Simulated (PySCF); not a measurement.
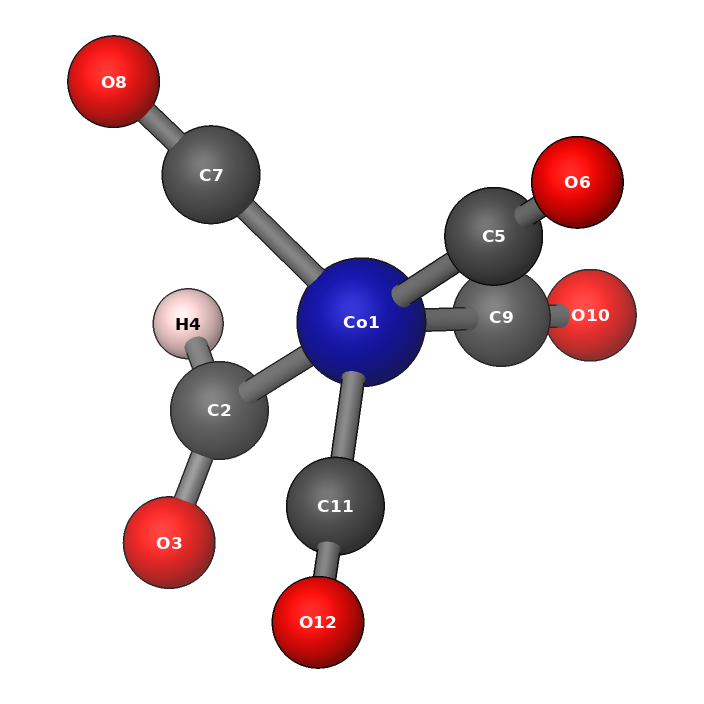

Charge 0, singlet. The computed structure is the end point of a PBE0-D3(BJ)/def2-SVP optimisation. No frequency run is at hand to confirm it as a minimum. Method: delta-SCF UKS SCAN, pcX-2 on the ionised atom (unc-x2c-TZVPall on a metal), pcseg-1 elsewhere, spin-free X2C (PySCF 2.14.0).

Give the core-electron binding energies (to vacuum; p and d levels without spin–orbit splitting) of Co1 2p, C2 1s, O3 1s, C5 1s, O6 1s.

| atom | level | binding energy (eV) |
| --- | --- | --- |
| Co1 | 2p | 791.3 |
| C2 | 1s | 293.3 |
| O3 | 1s | 538.2 |
| C5 | 1s | 294.2 |
| O6 | 1s | 540.4 |

Time and hardware: the PySCF run behind this (12 atoms in its input) took 94 s of wall time on one thread of Arm Neoverse V1, with a peak memory of 0.85 GiB. The host was shared, so the time is rough.
